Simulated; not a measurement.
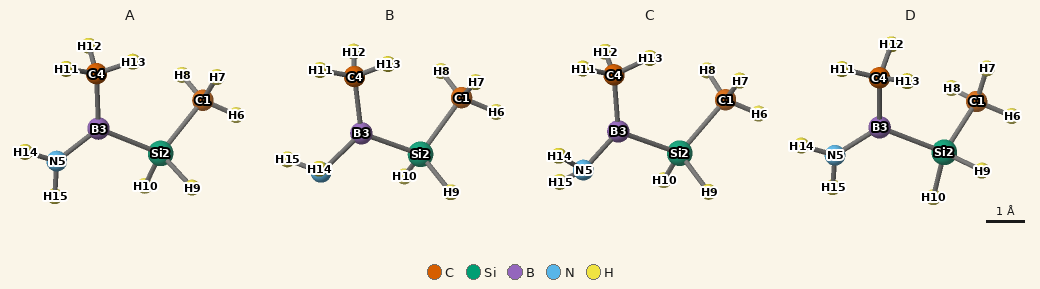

4 geometries from one relaxation of C2H10BNSi, in shuffled order. A ball-and-stick model, seen at a tilt.

The run was meant to prepare an end point of a later path (inversion) calculation, from a guessed geometry; whether the relaxed structure still is that end point isn't judged here.

Level of theory: RKS B3LYP/def2-SVP. Set-up: no spin polarisation; force threshold 0.015 eV/Å; at most 40 steps.

Order the frames from highest to lowest energy.

Answer. B, C, A, D. They are steps 0, 4, 10, 23, at +1.905 eV, +0.749 eV, +0.027 eV relative to the last. H14 moves most after the best rigid fit: 1.58 Å. By element the largest moves are H 1.58 Å, N 0.66 Å, C 0.58 Å, Si 0.28 Å, B 0.24 Å. Near-neighbour distances that change, for instance: B3–N5 1.543 → 1.398 Å, Si2–B3 1.932 → 2.041 Å, C1–H6 1.179 → 1.102 Å, C4–H12 1.162 → 1.105 Å. Among the angles between lasting bonds that change: B3–N5–H15 105.2° → 123.9°, B3–N5–H14 105.1° → 123.0°, H11–C4–H13 115.8° → 107.7°. Among other motions, groups turn about Si2–B3 by about 50°. The energy falls by 1.905 eV in 22 accepted moves (23 points after the start). The largest force component goes from 3.3 to 0.014 eV/Å. The line search rejected the trial step at point 12 of the run, counted from 0. The run took 72 s on 2 threads of Intel(R) Xeon(R) Platinum 8488C (Sapphire Rapids) (shared host), peak memory 0.31 GiB.
